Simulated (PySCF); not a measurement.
Excited-state calculation of C6H14O

- system: C6H14O (amyl methyl ether), SMILES CCCCCOC
- method: TDDFT PBE0/def2-SVPD, vertical, gas phase, core orbitals frozen in the response (PySCF 2.14.0)

The geometry comes from this level: GFN2-xTB.

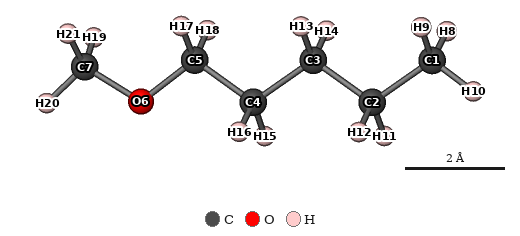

Figure 1. The structure as given in the input (ball-and-stick view, seen at a tilt; atoms are numbered from 1 in the order of the input). Bond lengths as drawn: C–C 1.52 to 1.53 Å, C–H 1.09 to 1.10 Å and C–O 1.40 to 1.41 Å.

**Key numbers**

| quantity | value |
| --- | --- |
| outcome | converged |
| total energy | −311.699853 hartree |
| HOMO | −7.38 eV |
| LUMO | 0.78 eV |
| dipole moment | 1.10 D |
| mean polarisability | 81.31 a.u. |
| lowest singlet excitation | 6.96 eV |
| hardware | 1 CPU thread, shared host |
| wall time | 68 s |
| peak memory | 0.95 GiB |

**The input**
```
{"job": {"kind": "uv", "xc": "PBE0", "basis": "def2-SVPD", "nstates": 6, "ntriplets": 2}, "charge": 0, "multiplicity": 1}
C     -3.505262    -0.164700     0.255680
C     -2.260572     0.465872    -0.357759
C     -0.978430    -0.182973     0.158477
C      0.267025     0.451695    -0.453262
C      1.543356    -0.201552     0.062040
O      2.654005     0.422342    -0.541125
C      3.877789    -0.114157    -0.118154
H     -3.553556    -1.225164     0.016964
H     -3.493197    -0.058516     1.338434
H     -4.403887     0.314537    -0.126074
H     -2.300625     0.365240    -1.444549
H     -2.241891     1.532986    -0.125581
H     -0.936310    -0.086192     1.246141
H     -0.993272    -1.250194    -0.076440
H      0.243333     0.355915    -1.539897
H      0.301672     1.516394    -0.216898
H      1.606418    -0.102012     1.158313
H      1.542337    -1.278288    -0.175575
H      3.953034    -1.181169    -0.366912
H      4.658625     0.435722    -0.639436
H      4.010488     0.001154     0.965870
```

The first line tells a small driver script what to run in PySCF; the rest is the geometry in Å.

Launch command:
```bash
OMP_NUM_THREADS=1 python <driver script> task.json out
```

**Log**
```
coarse grid: 16288 points
cycle   1  E = -311.5725910974  dE =  4.791e-01  |g| = 5.715e-01  |ddm| = 5.773e+00
cycle   2  E = -311.5106689684  dE =  6.192e-02  |g| = 8.131e-01  |ddm| = 1.516e+00
cycle   3  E = -311.6464263962  dE = -1.358e-01  |g| = 9.424e-02  |ddm| = 8.428e-01
cycle   4  E = -311.6479895258  dE = -1.563e-03  |g| = 3.421e-02  |ddm| = 1.349e-01
cycle   5  E = -311.6482658620  dE = -2.763e-04  |g| = 4.910e-03  |ddm| = 5.112e-02
cycle   6  E = -311.6482708327  dE = -4.971e-06  |g| = 1.854e-03  |ddm| = 1.152e-02
final grid: 153664 points
cycle   7  E = -311.6998229306  dE = -5.784e-05  |g| = 1.149e-02  |ddm| = 1.650e-01
cycle   8  E = -311.6998022275  dE =  2.070e-05  |g| = 1.542e-02  |ddm| = 3.360e-02
cycle   9  E = -311.6998523436  dE = -5.012e-05  |g| = 1.671e-03  |ddm| = 1.678e-02
cycle  10  E = -311.6998529558  dE = -6.122e-07  |g| = 1.567e-04  |ddm| = 1.966e-03
cycle  11  E = -311.6998529604  dE = -4.624e-09  |g| = 7.168e-05  |ddm| = 4.803e-04
cycle  12  E = -311.6998529617  dE = -1.284e-09  |g| = 1.808e-05  |ddm| = 1.486e-04
cycle  13  E = -311.6998529618  dE = -7.628e-11  |g| = 2.205e-06  |ddm| = 3.306e-05
```

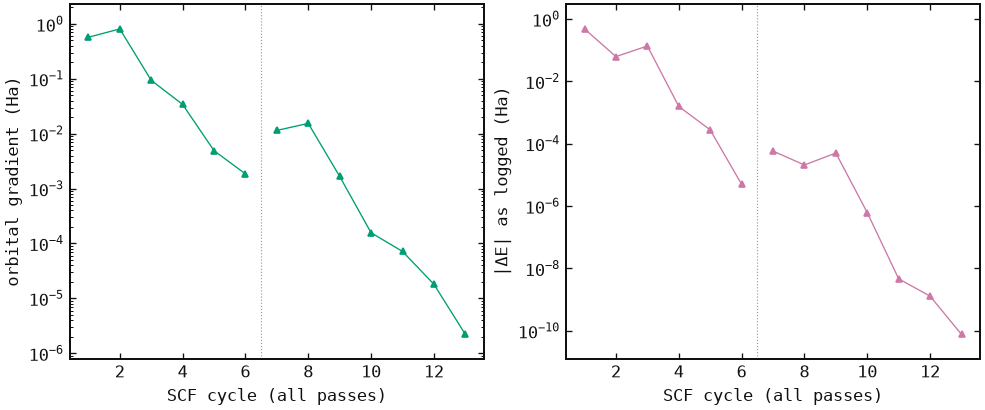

Figure 2. Convergence of the self-consistent field: orbital gradient and size of the energy change against the SCF cycle. The dotted line marks the change from a coarse to the final integration grid. The first 6 cycles use a coarse grid, the final grid takes over at cycle 7, and the field converges after 13 cycles in all.

```
converged SCF energy = -311.6998529618

Static polarisability (au): isotropic 81.311, principal 69.369 73.768 100.795

Singlet excitations
state   eV       nm        f      main configurations
  1   6.9622    178.1   0.02631   H->L 0.71, H->L+1 0.27
  2   7.5232    164.8   0.00124   H->L+1 0.59, H->L 0.23, H->L+3 0.17
  3   7.8535    157.9   0.01516   H->L+2 0.84, H->L+5 0.08
  4   7.9757    155.5   0.00146   H->L+3 0.57, H->L+5 0.29
  5   8.0990    153.1   0.03196   H->L+4 0.92
  6   8.2646    150.0   0.00112   H->L+5 0.51, H->L+3 0.22, H->L+2 0.09

Triplet excitations (Tamm-Dancoff, eV): 6.7826 7.4509
```

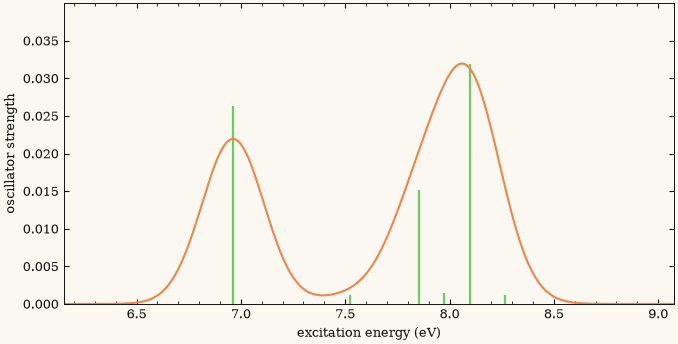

Figure 3. Computed excitations as sticks (degenerate states added up, dark ones marked on the axis), with a Gaussian envelope of 0.35 eV full width at half maximum, scaled to the tallest. Of the 6 states the lowest lies at 6.96 eV (f = 0.026); the strongest line is at 8.10 eV, or 153 nm (f = 0.032).

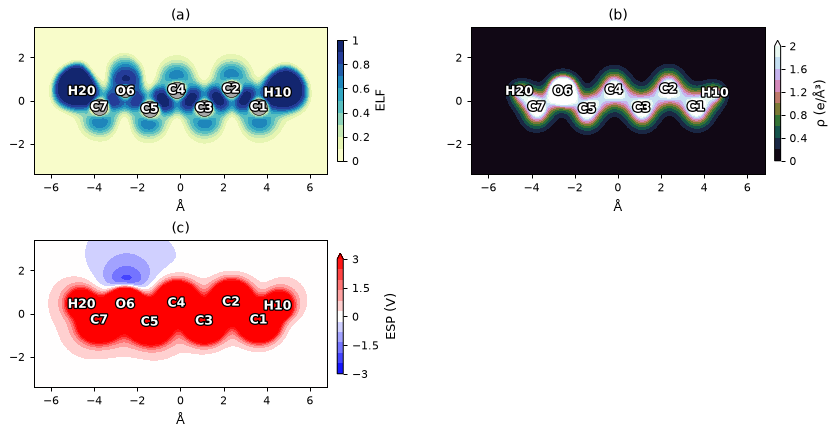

Figure 4. (a) ELF; (b) electron density; (c) electrostatic potential on the plane of atoms O6, C7 and H20. Grey discs, where drawn, cover atomic cores. The section cuts through C, O and H sites. C–C (1.52 Å): ρ is about 1.7 e/Å³ halfway; the ELF peaks at about 0.95 between the atoms, which marks a shared electron pair.

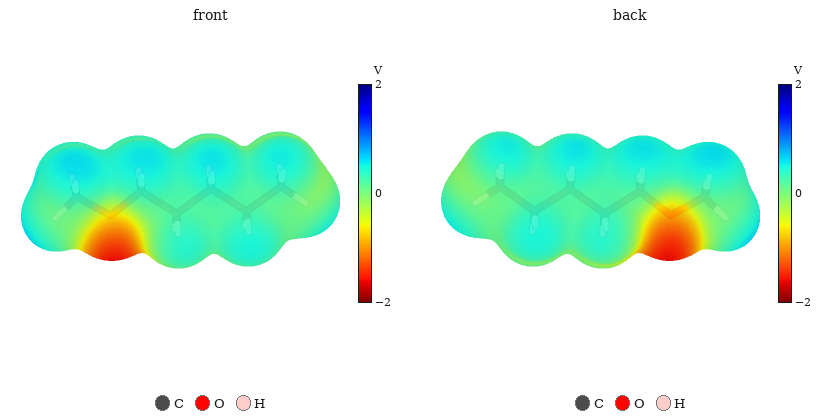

Figure 5. The molecular electrostatic potential painted on the density surface at 0.002 e/bohr³, seen face on and from behind; red is negative and blue positive. A positive charge is drawn to the negative regions and a negative charge to the positive ones.

Hardware: one thread of Arm Neoverse V1. The machine was shared with other jobs.
